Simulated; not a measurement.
## AlAs wire along [111], 14 atoms a period, H-terminated: bands by functional

Wanted: the relaxed geometry and the bands of the AlAs wire along [111], 14 atoms a period, H-terminated.

Calculated with an electronic-structure code; DFT PBE, plane waves, PAW; relaxation of a wire's period; PAW set soft_1, in the first sound run; inputs show where later runs differ.

**1. Starting point**

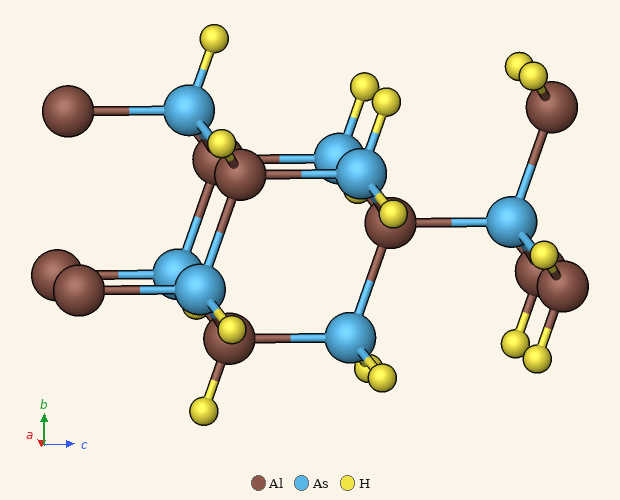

Start, viewed from the side, with the c axis across the page; aluminium brown, arsenic blue, hydrogen yellow. Some periodic images of atoms are drawn too.

The cell holds 32 atoms: 7 Al, 7 As and 18 H. Its edges and angles: a = 13.416 Å, b = 14.420 Å, c = 9.925 Å, α = 90.0°, β = 90.0°, γ = 90.0°. Vacuum lies along a and b. The structure's axis is c.

**2. Relaxation of atoms and period**

Band widths follow the bond lengths, so the wire is relaxed first. The atoms and the third cell vector are free; the box across stays fixed as vacuum. A Fermi-Dirac smearing is set since the result may be a metal. The pressure printed is a third of the stress's trace over the whole box, vacuum included; only the stress along the axis is relaxed.

The input, input.yaml:

```yaml
crystal:
  lattice:
    - [13.416, 0.0, 0.0]
    - [0.0, 14.42, 0.0]
    - [0.0, 0.0, 9.9246511274]
  atoms:
    - { symbol: Al, position: [0.348978804, 0.419545184, 0.0] }
    - { symbol: Al, position: [0.499982153, 0.662880416, 0.0] }
    - { symbol: As, position: [0.348978804, 0.419545184, 0.25] }
    - { symbol: As, position: [0.499982153, 0.662880416, 0.25] }
    - { symbol: As, position: [0.650985502, 0.419545184, 0.25] }
    - { symbol: H, position: [0.253428742, 0.633093575, 0.28060268] }
    - { symbol: H, position: [0.499982153, 0.235783634, 0.28060268] }
    - { symbol: H, position: [0.746535564, 0.633093575, 0.28060268] }
    - { symbol: H, position: [0.25464594, 0.368874101, 0.302058925] }
    - { symbol: H, position: [0.499982153, 0.764222581, 0.302058925] }
    - { symbol: H, position: [0.745318365, 0.368874101, 0.302058925] }
    - { symbol: Al, position: [0.348978804, 0.581768672, 0.333333333] }
    - { symbol: Al, position: [0.499982153, 0.338433439, 0.333333333] }
    - { symbol: Al, position: [0.650985502, 0.581768672, 0.333333333] }
    - { symbol: As, position: [0.348978804, 0.581768672, 0.583333333] }
    - { symbol: As, position: [0.499982153, 0.338433439, 0.583333333] }
    - { symbol: As, position: [0.650985502, 0.581768672, 0.583333333] }
    - { symbol: H, position: [0.25464594, 0.53109759, 0.635392258] }
    - { symbol: H, position: [0.348978804, 0.683110837, 0.635392258] }
    - { symbol: H, position: [0.405649289, 0.287762357, 0.635392258] }
    - { symbol: H, position: [0.594315016, 0.287762357, 0.635392258] }
    - { symbol: H, position: [0.650985502, 0.683110837, 0.635392258] }
    - { symbol: H, position: [0.745318365, 0.53109759, 0.635392258] }
    - { symbol: Al, position: [0.499982153, 0.500656928, 0.666666667] }
    - { symbol: As, position: [0.499982153, 0.500656928, 0.916666667] }
    - { symbol: H, position: [0.253428742, 0.470870086, 0.947269347] }
    - { symbol: H, position: [0.348978804, 0.316895378, 0.947269347] }
    - { symbol: H, position: [0.404432091, 0.714205319, 0.947269347] }
    - { symbol: H, position: [0.595532215, 0.714205319, 0.947269347] }
    - { symbol: H, position: [0.650985502, 0.316895378, 0.947269347] }
    - { symbol: H, position: [0.746535564, 0.470870086, 0.947269347] }
    - { symbol: Al, position: [0.650985502, 0.419545184, 0.0] }
kpoints:
  mp_grid: { grid: [1, 1, 9] }
scf:
  occupations: { method: fermi_dirac, width: 0.05 }
hamiltonian:
  xc: pbe
  pseudopotentials: { kind: paw, paw: { folder: soft_1 } }
relax:
  cell: { fix: [a, b, alpha, beta, gamma] }
  max_steps: 45
  f_tol: 0.03
```

Started as:

```sh
$ dft run input.yaml --threads 4 --pin off --max-ram 16384MiB --backend cpu --events-out ev --progress --plain --runs-dir out
```

Numbers of over 12 decimals in the logs are rounded to 6 here.

Output:

```text
Engine: dft, aarch64-unknown-linux-gnu
Pseudopotentials: kind: paw
Pseudopotential: Al, paw, valence charge 3, recommended cutoff 420 eV (normal), soft_1/Al.paw
Pseudopotential: As, paw, valence charge 15, recommended cutoff 420 eV (normal), soft_1/As.paw
Pseudopotential: H, paw, valence charge 1, recommended cutoff 420 eV (normal), soft_1/H.paw
Functional definition: PBE
  parameter kappa = 0.804
  parameter beta = 0.066725
  exchange = pbe_x(kappa = kappa, mu = beta*pi^2/3)
  correlation = pbe_c(beta = beta)
Crystal: 32 atoms, lattice volume = 1920.010 Å³
Basis set: ecut = 420 eV, 37525 PW (Γ), exchange–correlation on 180×200×144 points (8 copies of the dense FFT grid, shifted against one another)
Bands: 104, of which v1, the nominal top of the filled ones, is band 72 counted from 1 (71 counted from 0)
Symmetry: 2 space group operations
Space group: Pm (ITA 6), of the structure as read, at distance tolerance 1.2e-4 Å
k-points: 5 of 9 (time reversal used)
Non-local potential: Al, projectors of the file, l = 0: 2, l = 1: 2, l = 2: 1
Non-local potential: As, projectors of the file, l = 0: 2, l = 1: 2, l = 2: 3, l = 3: 1
Non-local potential: H, projectors of the file, l = 0: 2, l = 1: 1
PAW form: soft (Blöchl's): semilocal exchange-correlation on the pseudo side does not see the compensation charge
PAW one-centre angular grid: Al, 110 points (default); XC on 64 Gauss nodes
PAW one-centre angular grid: As, 590 points (default); XC on 64 Gauss nodes
PAW one-centre angular grid: H, 110 points (default); XC on 64 Gauss nodes
Initial density: superposition of atomic densities (neutral atoms: chi_scale 0, normalization atom)
Initial wavefunctions: pseudopotential atomic-orbital guess
Functional: x = pbe(κ = 0.804, μ = 0.219515), c = pbe(β = 0.066725)
SCF iter   1: F=—  HF=-38047.805079 eV  |F-HF|=—  |Δ(HF+E_count)|=         —  Δρ=3.29e-2  dr2=2.31e1  ethr=3.10e-3  ⟨swp⟩=7.0  Hψ=2424  notcnv=0  defer=18
preconditioner: auto → Resta (q_TF=auto, 1.772 Å⁻¹)  ε∞=1.6  [insulator: Δε(μ)=3.680 eV  Ē_g=9.737 eV  σ=0.050 eV  W_gap=1.00  n_scr=178 (ndim 8)  ℏωp=7.3 eV  f_vac=0.627  D(μ)=0.00/eV (n_scr^D=0)  ε∞_Penn≈1.6  vacuum switching on, ρ_ref=6.9e-3 e/Å³]
SCF iter   2: F=—  HF=-38040.857197 eV  |F-HF|=—  |Δ(HF+E_count)|=    6.95e0  Δρ=1.31e-2  dr2=3.76e0  ethr=3.10e-3  ⟨swp⟩=3.0  Hψ=791  notcnv=0  defer=140
SCF iter   3: F=—  HF=-38039.811448 eV  |F-HF|=—  |Δ(HF+E_count)|=    1.05e0  Δρ=3.22e-3  dr2=5.19e-1  ethr=2.61e-3  ⟨swp⟩=3.0  Hψ=755  notcnv=0  defer=140
SCF iter   4: F=—  HF=-38039.702041 eV  |F-HF|=—  |Δ(HF+E_count)|=   1.09e-1  Δρ=1.23e-3  dr2=2.52e-2  ethr=3.61e-4  ⟨swp⟩=4.0  Hψ=580  notcnv=0  defer=140
SCF iter   5: F=—  HF=-38039.706547 eV  |F-HF|=—  |Δ(HF+E_count)|=   4.51e-3  Δρ=2.78e-4  dr2=2.99e-3  ethr=1.75e-5  ⟨swp⟩=3.8  Hψ=848  notcnv=0  defer=122
SCF iter   6: F=—  HF=-38039.706426 eV  |F-HF|=—  |Δ(HF+E_count)|=   1.21e-4  Δρ=9.95e-5  dr2=3.24e-4  ethr=2.08e-6  ⟨swp⟩=2.0  Hψ=608  notcnv=0  defer=122
SCF iter   7: F=—  HF=-38039.706503 eV  |F-HF|=—  |Δ(HF+E_count)|=   7.71e-5  Δρ=3.65e-5  dr2=2.41e-5  ethr=2.25e-7  ⟨swp⟩=2.0  Hψ=559  notcnv=0  defer=122
SCF iter   8: F=—  HF=-38039.706457 eV  |F-HF|=—  |Δ(HF+E_count)|=   4.64e-5  Δρ=8.55e-6  dr2=1.88e-6  ethr=1.68e-8  ⟨swp⟩=2.4  Hψ=776  notcnv=0  defer=122
SCF iter   9: F=—  HF=-38039.706458 eV  |F-HF|=—  |Δ(HF+E_count)|=   1.03e-6  Δρ=2.76e-6  dr2=2.07e-7  ethr=1.31e-9  ⟨swp⟩=2.0  Hψ=683  notcnv=0  defer=122
SCF iter  10: F=-38039.706458 eV  HF=-38039.706458 eV  |F-HF|=3.01e-9  |Δ(HF+E_count)|=   2.28e-7  Δρ=8.78e-7  dr2=3.31e-8  ethr=6.94e-11  ⟨swp⟩=4.4  Hψ=1432  notcnv=0
SCF 1 converged in 10 iterations: F = -38039.706458 eV  dr2 = 3.31e-8
  greatest PAW one-centre occupation: 0.999 electrons in one spin orbital (limit 2), on the As atom at site 16 (counted from 0), in its partial waves of l = 2
relax step   1: F+E_penalty+E_count = -38039.70645821 eV  Δ(F+E_penalty+E_count) = +0.000e0 eV  max|allowed force component| = 1.746e0 eV/Å  Δτ_max = 0.0000 Å  P = +0.051 GPa  Ω = 1920.010 Å³  fix = [a, b, alpha, beta, gamma]  reactions: a -0.047, b -0.050 GPa; alpha -0.002 GPa/rad  (10 SCF iters, dr2 threshold 1.00e-7 eV, accepted)
Crystal: 32 atoms, lattice volume = 1922.449 Å³
Basis set: ecut = 420 eV, 37557 PW (Γ), exchange–correlation on 180×200×144 points (8 copies of the dense FFT grid, shifted against one another)
Initial density: handed on by an earlier stage of this run
Initial wavefunctions: those handed on with the density
iter 1 solved again at ethr=3.23e-4 eV; its pass at ethr=3.10e-3 eV (dr2=4.66e-1 eV) is discarded
SCF iter   1: F=—  HF=-38040.982051 eV  |F-HF|=—  |Δ(HF+E_count)|=         —  Δρ=4.56e-3  dr2=4.72e-1  ethr=3.23e-4  ⟨swp⟩=4.8  Hψ=2599  notcnv=0
preconditioner: auto → Resta (q_TF=auto, 1.771 Å⁻¹)  ε∞=1.6  [insulator: Δε(μ)=3.245 eV  Ē_g=9.108 eV  σ=0.050 eV  W_gap=1.00  n_scr=178 (ndim 8)  ℏωp=7.3 eV  f_vac=0.675  D(μ)=0.00/eV (n_scr^D=0)  ε∞_Penn≈1.6  vacuum switching on, ρ_ref=6.0e-3 e/Å³]
SCF iter   2: F=—  HF=-38040.851864 eV  |F-HF|=—  |Δ(HF+E_count)|=   1.30e-1  Δρ=2.08e-3  dr2=7.11e-2  ethr=3.23e-4  ⟨swp⟩=4.0  Hψ=1131  notcnv=0  defer=2
SCF iter   3: F=—  HF=-38040.841555 eV  |F-HF|=—  |Δ(HF+E_count)|=   1.03e-2  Δρ=4.43e-4  dr2=4.40e-3  ethr=4.94e-5  ⟨swp⟩=2.2  Hψ=765  notcnv=0  defer=111
SCF iter   4: F=—  HF=-38040.841181 eV  |F-HF|=—  |Δ(HF+E_count)|=   3.74e-4  Δρ=1.56e-4  dr2=6.80e-4  ethr=3.05e-6  ⟨swp⟩=2.0  Hψ=746  notcnv=0  defer=111
SCF iter   5: F=—  HF=-38040.841193 eV  |F-HF|=—  |Δ(HF+E_count)|=   1.21e-5  Δρ=4.45e-5  dr2=3.45e-5  ethr=4.73e-7  ⟨swp⟩=2.0  Hψ=538  notcnv=0  defer=111
SCF iter   6: F=—  HF=-38040.841208 eV  |F-HF|=—  |Δ(HF+E_count)|=   1.46e-5  Δρ=1.08e-5  dr2=4.20e-6  ethr=2.22e-9  ⟨swp⟩=5.0  Hψ=1770  notcnv=0
SCF iter   7: F=-38040.841208 eV  HF=-38040.841208 eV  |F-HF|=1.82e-7  |Δ(HF+E_count)|=   4.79e-7  Δρ=3.66e-6  dr2=2.82e-7  ethr=2.22e-9  ⟨swp⟩=4.0  Hψ=1467  notcnv=0
SCF 2 converged in 7 iterations: F = -38040.841208 eV  dr2 = 2.82e-7
relax step   2: F+E_penalty+E_count = -38040.84120824 eV  Δ(F+E_penalty+E_count) = -1.135e0 eV  max|allowed force component| = 4.403e-1 eV/Å  Δτ_max = 0.1948 Å  P = +0.016 GPa  Ω = 1922.449 Å³  energy of the carried Pulay correction = -2.674e-4 eV  fix = [a, b, alpha, beta, gamma]  reactions: a -0.016, b -0.021 GPa; alpha -0.001 GPa/rad  (7 SCF iters, dr2 threshold 3.20e-6 eV, accepted)
Crystal: 32 atoms, lattice volume = 1923.941 Å³
Basis set: ecut = 420 eV, 37581 PW (Γ), exchange–correlation on 180×200×144 points (8 copies of the dense FFT grid, shifted against one another)
[...]
Initial wavefunctions: pseudopotential atomic-orbital guess (no wavefunctions were taken with the density)
iter 1 solved again at ethr=2.37e-7 eV; its pass at ethr=3.10e-3 eV (dr2=3.42e-4 eV) is discarded
SCF iter   1: F=—  HF=-38041.078959 eV  |F-HF|=—  |Δ(HF+E_count)|=         —  Δρ=1.20e-5  dr2=1.14e-7  ethr=2.37e-7  ⟨swp⟩=6.0  Hψ=4037  notcnv=0
eigensolver tolerance schedule: the retry pair's looser diagonalisation over-reported the residual by 3010.31 of it (diagonalisation noise at 0.30 of the residual, at the tolerance the schedule requests for it); recorded, not acted on — ethr = c·dr2/N_el stays at c = 1.0e-1
preconditioner: auto → Resta (q_TF=auto, 1.772 Å⁻¹)  ε∞=1.6  [insulator: Δε(μ)=3.643 eV  Ē_g=9.118 eV  σ=0.050 eV  W_gap=1.00  n_scr=178 (ndim 8)  ℏωp=7.3 eV  f_vac=0.674  D(μ)=0.00/eV (n_scr^D=0)  ε∞_Penn≈1.6  vacuum switching on, ρ_ref=6.0e-3 e/Å³]
SCF iter   2: F=—  HF=-38041.079331 eV  |F-HF|=—  |Δ(HF+E_count)|=   3.72e-4  Δρ=6.02e-6  dr2=4.23e-8  ethr=7.88e-11  ⟨swp⟩=3.0  Hψ=1058  notcnv=0
SCF iter   3: F=—  HF=-38041.079518 eV  |F-HF|=—  |Δ(HF+E_count)|=   1.87e-4  Δρ=3.11e-6  dr2=6.23e-9  ethr=2.94e-11  ⟨swp⟩=3.0  Hψ=698  notcnv=0
SCF iter   4: F=—  HF=-38041.079611 eV  |F-HF|=—  |Δ(HF+E_count)|=   9.21e-5  Δρ=8.99e-7  dr2=7.06e-10  ethr=4.32e-12  ⟨swp⟩=3.0  Hψ=805  notcnv=0
SCF iter   5: F=-38041.079627 eV  HF=-38041.079626 eV  |F-HF|=8.50e-7  |Δ(HF+E_count)|=   1.55e-5  Δρ=1.54e-7  dr2=1.35e-10  ethr=1.00e-12  ⟨swp⟩=6.0  Hψ=1608  notcnv=0
SCF 7 converged in 5 iterations: F = -38041.079627 eV  dr2 = 1.35e-10
relax step   7: F+E_penalty+E_count = -38041.07962689 eV  Δ(F+E_penalty+E_count) = -1.239e-4 eV  max|allowed force component| = 1.829e-2 eV/Å  Δτ_max = 0.0000 Å  P = +0.000 GPa  Ω = 1921.008 Å³  fix = [a, b, alpha, beta, gamma]  reactions: a +0.006, b +0.001 GPa; alpha -0.001 GPa/rad  stress off target by 6.49e-3 GPa on what of the cell is left free  SCF on the basis re-selected at this cell (its energy is not comparable with the rows above)  (5 SCF iters)
basis re-selected at this cell: Δ(F+E_penalty+E_count) = -1.239e-4 eV, ΔP = +0.000 GPa vs the last step (what re-selecting the basis moved, of the pressure what is left beyond the Pulay correction that the steps carried, after the strain that the cell walked since its last selection, with what the two solves' SCF thresholds leave and, on support functions, any second-order correction that the steps lacked; it is no m [...]
SCF converged after 5 iterations
Free energy (F): -38041.079627 eV
Harris-Foulkes:  -38041.079626 eV  (|F-HF|=8.50e-7)
Internal energy: -38041.079627 eV  (E = F + TS)
E sigma→0 (E₀):  -38041.079627 eV
Fermi energy:    -2.282289 eV
--- Per-component energies (eV) ---
  E_band       = -3246.180077
  E_kinetic    = 1066.603826
  E_local      = -46010.188954  (includes V_loc(G=0)·N_el)
  E_nonlocal   = -2668.016264
  E_hartree    = 23052.496481
  E_xc         = -906.220970
  E_vxc        = -911.968253  (∫ρ·V_xc dr)
  E_paw        = -17393.325932  (= ΣΔE_a)
  E_vpaw       = -827.586935  (= ΣTr[D̂ρ^β])
  E_aug_tail   = -0.016864  (compensation charges beyond the density's cutoff)
  E_ewald      = 4817.589050
  E_smearing   = -0.000000  (= −TS)
  E_closure    = -0.000000  (closes the sum)
  Σ components = -38041.079627   (vs F -38041.079627, Δ=0.00e0)
--- Forces (eV/Å), atoms counted from 1 ---
  atom   1  Al    -0.00815370    -0.00490988     0.00688208
  atom   2  Al     0.00000000     0.00912890     0.00694512
  atom   3  As     0.00032295     0.00046492     0.00303052
  atom   4  As     0.00000000    -0.00044286     0.00298132
  atom   5  As    -0.00032295     0.00046492     0.00303052
  atom   6  H      0.00587129    -0.00330132     0.00051976
  atom   7  H      0.00000000     0.00672416     0.00051664
  atom   8  H     -0.00587129    -0.00330132     0.00051976
  atom   9  H      0.00281159     0.00162004    -0.00221516
  atom  10  H      0.00000000    -0.00314912    -0.00228742
  atom  11  H     -0.00281159     0.00162004    -0.00221516
  atom  12  Al    -0.00083697     0.00040135    -0.00312504
  atom  13  Al     0.00000000    -0.00093388    -0.00309542
  atom  14  Al     0.00083697     0.00040135    -0.00312504
  atom  15  As     0.00465985    -0.00266968    -0.01248487
  atom  16  As     0.00000000     0.00544663    -0.01258070
  atom  17  As    -0.00465985    -0.00266968    -0.01248487
  atom  18  H     -0.00796877    -0.00191687     0.00334563
  atom  19  H     -0.00225511     0.00790294     0.00330797
  atom  20  H     -0.00574112    -0.00591933     0.00337348
  atom  21  H      0.00574112    -0.00591933     0.00337348
  atom  22  H      0.00225511     0.00790294     0.00330797
  atom  23  H      0.00796877    -0.00191687     0.00334563
  atom  24  Al     0.00000000     0.00011262     0.01829160
  atom  25  As     0.00000000    -0.00000810    -0.00217506
  atom  26  H      0.00214254     0.00256350    -0.00244411
  atom  27  H      0.00359456     0.00044653    -0.00216766
  atom  28  H     -0.00128800    -0.00312330    -0.00232107
  atom  29  H      0.00128800    -0.00312330    -0.00232107
  atom  30  H     -0.00359456     0.00044653    -0.00216766
  atom  31  H     -0.00214254     0.00256350    -0.00244411
  atom  32  Al     0.00815370    -0.00490988     0.00688208
  max |Σ_I F_I| component: 3.87e-6 eV/Å
--- Stress (GPa, compression-positive) ---
        0.006040       0.000000       0.000000
        0.000000       0.001187       0.000591
        0.000000       0.000589      -0.006493
  P = ⅓ Tr σ = 0.0002 GPa (0.002 kbar)
--- Relaxed structure (6 steps of the walk, 6 accepted, 1 SCFs on fresh bases) ---
  F+E_penalty+E_count = -38041.07962689 eV   max|allowed force component| = 1.829e-2 eV/Å   (the final SCF, on the basis selected at the relaxed cell)
  cell:  # Å, volume = 1921.0075 Å³
    - [13.416, 0.0, 0.0]
    - [0.0, 14.42, 0]
    - [0.0, 0, 9.929806]
  atoms:
    - { symbol: Al, position: [0.340951, 0.415120, -0.011757] }
    - { symbol: Al, position: [0.499982, 0.671542, -0.011793] }
    - { symbol: As, position: [0.354902, 0.422751, 0.243936] }
    - { symbol: As, position: [0.499982, 0.656593, 0.243887] }
    - { symbol: As, position: [0.645062, 0.422751, 0.243936] }
    - { symbol: H, position: [0.242399, 0.638952, 0.289071] }
    - { symbol: H, position: [0.499982, 0.223992, 0.289185] }
    - { symbol: H, position: [0.757566, 0.638952, 0.289071] }
    - { symbol: H, position: [0.264773, 0.374332, 0.305138] }
    - { symbol: H, position: [0.499982, 0.753441, 0.304997] }
    - { symbol: H, position: [0.735191, 0.374332, 0.305138] }
    - { symbol: Al, position: [0.342576, 0.585283, 0.323979] }
    - { symbol: Al, position: [0.499982, 0.331584, 0.324029] }
    - { symbol: Al, position: [0.657388, 0.585283, 0.323979] }
    - { symbol: As, position: [0.357720, 0.577158, 0.579092] }
    - { symbol: As, position: [0.499982, 0.347885, 0.579107] }
    - { symbol: As, position: [0.642245, 0.577158, 0.579092] }
    - { symbol: H, position: [0.263791, 0.536667, 0.640510] }
    - { symbol: H, position: [0.348436, 0.673091, 0.640477] }
    - { symbol: H, position: [0.415331, 0.292437, 0.640516] }
    - { symbol: H, position: [0.584633, 0.292437, 0.640516] }
    - { symbol: H, position: [0.651529, 0.673091, 0.640477] }
    - { symbol: H, position: [0.736173, 0.536667, 0.640510] }
    - { symbol: Al, position: [0.499982, 0.500744, 0.699303] }
    - { symbol: As, position: [0.499982, 0.500611, 0.940102] }
    - { symbol: H, position: [0.246986, 0.475855, 0.942660] }
    - { symbol: H, position: [0.350682, 0.308972, 0.942965] }
    - { symbol: H, position: [0.396358, 0.716697, 0.942648] }
    - { symbol: H, position: [0.603606, 0.716697, 0.942648] }
    - { symbol: H, position: [0.649283, 0.308972, 0.942965] }
    - { symbol: H, position: [0.752978, 0.475855, 0.942660] }
    - { symbol: Al, position: [0.659014, 0.415120, -0.011757] }
```

It took 3 min on 4 threads of Arm Neoverse V1, shared host; peak memory 3.8 GiB.

The steps of the relaxation:

```
step  energy less that of the first step (eV)  largest force component (eV/Å)  pressure (GPa)  volume (Å³)
   1                                   0.0000                          1.7456            0.05      1920.01
   2                                  -1.1347                          0.4403            0.02      1922.45
   3                                  -1.3578                          0.1081           -0.01      1923.94
   4                                  -1.3671                          0.0593           -0.01      1923.03
   5                                  -1.3718                          0.0431            0.00      1922.11
   6                                  -1.3730                          0.0182            0.00      1921.01
  7*                                  -1.3732                          0.0183            0.00      1921.01
```

Relaxation steps marked * repeat the geometry before them on a plane-wave basis chosen anew for their cell, so energy and pressure can jump there.

Forces are held to the 2 operations that the run works with; a distortion that breaks them can't arise in this run.

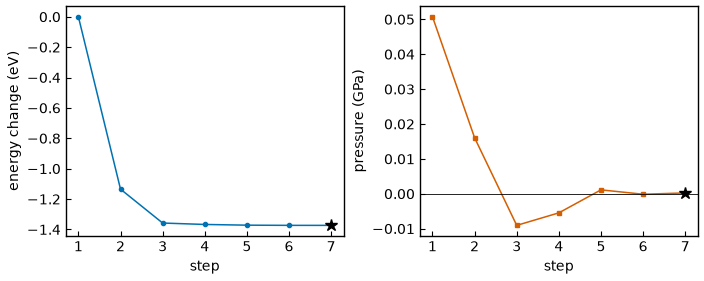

Energy and pressure along the relaxation. Stars mark steps on a basis chosen anew.

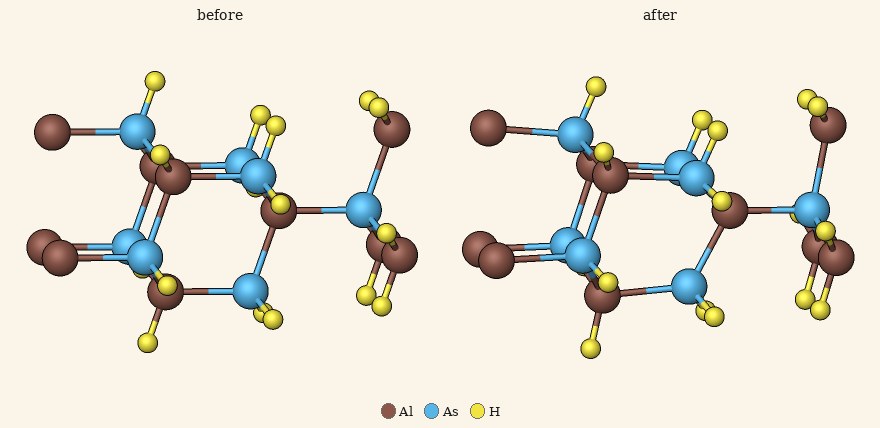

Before and after, at one scale.

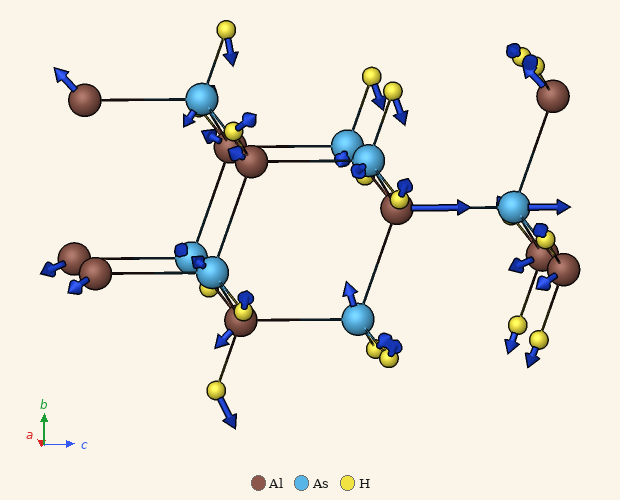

Displacements in the relaxation, exaggerated, measured against the changing cell; the longest in the cell stands for 0.32 Å. Some periodic images of atoms are drawn too.

```
cell as run  before  after  change
      c (Å)   9.925  9.930  +0.1 %
```

The atoms that moved most (Å, along periodic axes as changes of fractional coordinates times the final cell, across vacuum about the mean position):

```
atom      dx      dy      dz  length
Al24   0.000   0.001   0.324   0.324
As25   0.000  -0.001   0.233   0.233
  H7   0.000  -0.170   0.085   0.190
  H6  -0.148   0.084   0.084   0.190
  H8   0.148   0.084   0.084   0.190
 Al2   0.000   0.125  -0.117   0.171
 Al1  -0.108  -0.064  -0.117   0.171
Al32   0.108  -0.064  -0.117   0.171
```

This step gave:

* cell length along the wire: 9.930 Å

The cell's length comes to 9.930 Å with spin left out.

(Continued in part 2 of 2.)

[Logs are printed without paths, hosts, clocks, repeated set-up lines and the standing remarks that a program may print on its own settings, such as how far it seeks lower states.]

[Hosts, paths, dates, database ids (printed as entryN), source tags and the programs' standing remarks are cut or masked in the printed files.]
